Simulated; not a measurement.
# CdNH2F (SMILES [NH2][Cd][F]) at PBE/def2-TZVP (core potential)

Aim: the vertical ionisation energy of CdNH2F at PBE/def2-TZVP (core potential), from 2 runs. 

The results are computed with an electronic-structure code.

15 further runs of the same task are left out: 15 set aside as unsound or not needed. Runs told in other sessions of the task aren't counted.

**1. Starting point**

The species is CdNH2F (5 atoms), meant as a singlet with charge 0. SMILES: `[NH2][Cd][F]`. The shape is that of a PBE0-D4/def2-TZVP optimisation.

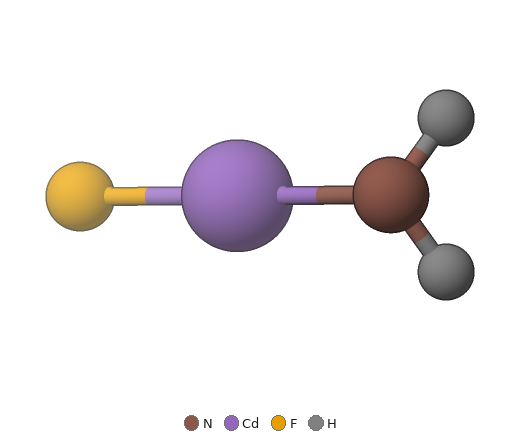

Viewed from a chosen angle; nitrogen brown, cadmium purple, fluorine amber, hydrogen grey.

**2. A single-point energy at PBE/def2-TZVP (core potential)**

Contents of in.yaml:

```yaml
basis:
  gaussian:
    orbitals: def2-TZVP
crystal:
  periodic: [false, false, false]
  atoms:
    - {symbol: "N", position_ang: [-0.333400, 0.922000, -0.346300]}
    - {symbol: Cd, position_ang: [0.604700, -0.740300, 0.245400]}
    - {symbol: F, position_ang: [1.652200, -2.274900, 0.787100]}
    - {symbol: H, position_ang: [-0.955600, 0.728600, -1.123800]}
    - {symbol: H, position_ang: [-0.917900, 1.290800, 0.396200]}
hamiltonian:
  xc: {name: PBE}
accuracy: high
output: {orbitals: {seedname: orbitals}}
```

Started as:

```console
$ dft run in.yaml --threads 1 --pin off --max-ram 2610MiB --events-out events.jsonl --progress --plain --runs-dir runs
```

The log of the run:

```text
Warning: RAYON_NUM_THREADS=1 ignored (pool sized by the plan → 1); use --threads N
Functional definition: PBE
  name "PBE"
  parameter kappa = 0.804
  parameter beta = 0.06672455060314922
  exchange = pbe_x(kappa = kappa, mu = beta*pi^2/3)
  correlation = pbe_c(beta = beta)
1990 factors; integrals over basis functions are off by at most 1.9e-8 eV
mean field evaluation 1: about -8787.2547 eV, gradient 9.1e1 eV
mean field evaluation 2: about -8685.2313 eV, gradient 2.1e2 eV
mean field evaluation 4: about -8800.6504 eV, gradient 3.4e1 eV
mean field evaluation 8: about -8802.6358 eV, gradient 9.9e-1 eV
mean field evaluation 16: about -8802.6370 eV, gradient 3.4e-5 eV
mean field -8802.63701548 eV, -323.4909436772 hartree, gradient 3.9e-8 eV, S^2 0.000000; 0 other end points of the search recorded, 0 dependent functions left out
reference -8802.63701928 eV, -323.4909438170 hartree; 19, 19 occupied and 95, 95 virtual orbitals, 1990 factors
Total energy: -8802.63701928 eV, -323.4909438170 hartree
```

Run time: 6.3 s. Hardware: 1 thread of Arm Neoverse V2, shared host; peak memory 0.27 GiB.

**3. The doublet cation at the same level**

Contents of in.yaml:

```yaml
crystal:
  periodic: [false, false, false]
  atoms:
    - {symbol: N, position_ang: [-0.333400, 0.922000, -0.346300]}
    - {symbol: Cd, position_ang: [0.604700, -0.740300, 0.245400]}
    - {symbol: F, position_ang: [1.652200, -2.274900, 0.787100]}
    - {symbol: H, position_ang: [-0.955600, 0.728600, -1.123800]}
    - {symbol: H, position_ang: [-0.917900, 1.290800, 0.396200]}
basis:
  gaussian:
    orbitals: def2-TZVP
total_charge: 1
output: {orbitals: {seedname: orbitals}}
magnetization:
  spin_polarized: true
  initial_magnetization: 1
accuracy: high
hamiltonian:
  xc: {name: PBE}
```

Started as:

```console
$ dft run in.yaml --threads 1 --pin off --max-ram 2610MiB --events-out events.jsonl --progress --plain --runs-dir runs
```

The log of the run:

```text
Warning: RAYON_NUM_THREADS=1 ignored (pool sized by the plan → 1); use --threads N
Functional definition: PBE
  name "PBE"
  parameter kappa = 0.804
  parameter beta = 0.06672455060314922
  exchange = pbe_x(kappa = kappa, mu = beta*pi^2/3)
  correlation = pbe_c(beta = beta)
1990 factors; integrals over basis functions are off by at most 1.9e-8 eV
mean field evaluation 1: about -8750.2664 eV, gradient 1.1e2 eV
mean field evaluation 2: about -8464.0745 eV, gradient 2.2e2 eV
mean field evaluation 4: about -8773.1532 eV, gradient 6.6e1 eV
mean field evaluation 8: about -8792.6504 eV, gradient 6.8e0 eV
mean field evaluation 16: about -8792.8746 eV, gradient 7.9e-3 eV
mean field evaluation 32: about -8784.4932 eV, gradient 3.5e1 eV
mean field -8792.87456746 eV, -323.1321803298 hartree, gradient 2.1e-8 eV, S^2 0.755008; 5 other end points of the search recorded, 0 dependent functions left out
reference -8792.87457144 eV, -323.1321804761 hartree; 19, 18 occupied and 95, 96 virtual orbitals, 1990 factors
Total energy: -8792.87457144 eV, -323.1321804761 hartree
```

It took 14 s on 1 thread of Arm Neoverse V2, shared host; peak memory 0.35 GiB.

**4. Outcome**

At PBE/def2-TZVP (core potential):

| quantity | value |
| --- | --- |
| singlet CdNH2F: total energy | -323.49094 Eh |
| singlet CdNH2F: HOMO energy | -6.14 eV |
| singlet CdNH2F: LUMO energy | -2.26 eV |
| singlet CdNH2F: HOMO–LUMO gap | 3.88 eV |
| doublet cation: total energy | -323.13218 Eh |
| doublet cation: HOMO energy (highest over α and β) | -13.77 eV |
| doublet cation: LUMO energy (lowest over α and β) | -13.26 eV |
| doublet cation: ⟨S²⟩ | 0.755 |
| vertical ionisation energy (to the doublet cation) | 9.762 eV |

Removing an electron at fixed nuclei costs 9.76 eV (225 kcal/mol). The negative HOMO energy of the first species, 6.14 eV, lies 3.62 eV below that difference.
